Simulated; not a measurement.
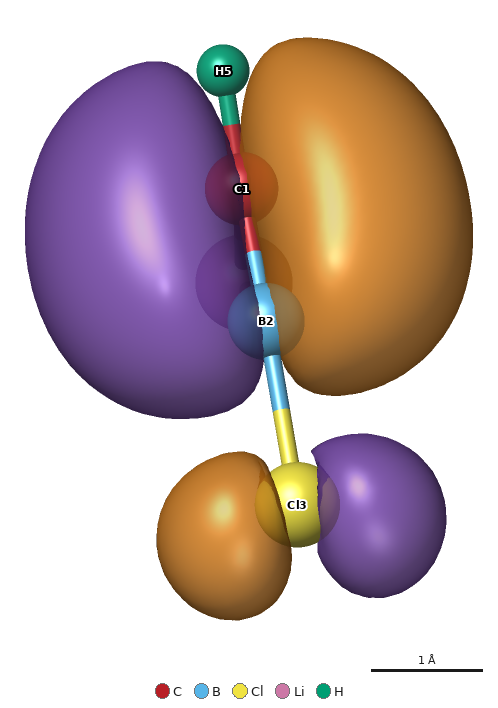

Figure. CHBClLi. One frontier orbital at ±0.08 Å⁻³ᐟ² (orange and purple are the two phases), seen at an oblique angle.

Geometry: r2SCAN-D4/def2-SVP.

All numbers below come from an electronic-structure code, isolated molecule in a Gaussian basis; Kohn-Sham density functional theory, functional PBE0.

```yaml
atoms:
  - { symbol: C, position_ang: [-1.1844, -1.6319, 0.5132] }
  - { symbol: B, position_ang: [-0.3723, -2.6251, 0.9099] }
  - { symbol: Cl, position_ang: [0.5552, -4.0703, 1.1716] }
  - { symbol: Li, position_ang: [-1.7896, -2.7882, -0.9532] }
  - { symbol: H, position_ang: [-1.6375, -0.6477, 0.5605] }
```

Which orbital is it: HOMO or LUMO?

Answer. The HOMO, at −5.48 eV. Its weight (Hirshfeld) is mainly on C1 (about 50 %), B2 (about 30 %) and Cl3 (about 10 %); it changes sign across the molecular plane (π type); π-bonding across C1–B2; π-antibonding (a node) across B2–Cl3.

The run behind this (5 atoms in its input) took 9.9 s on one thread of Intel Xeon at 2.5 GHz (Skylake/Cascade Lake). The host was shared, and the program was a development build.
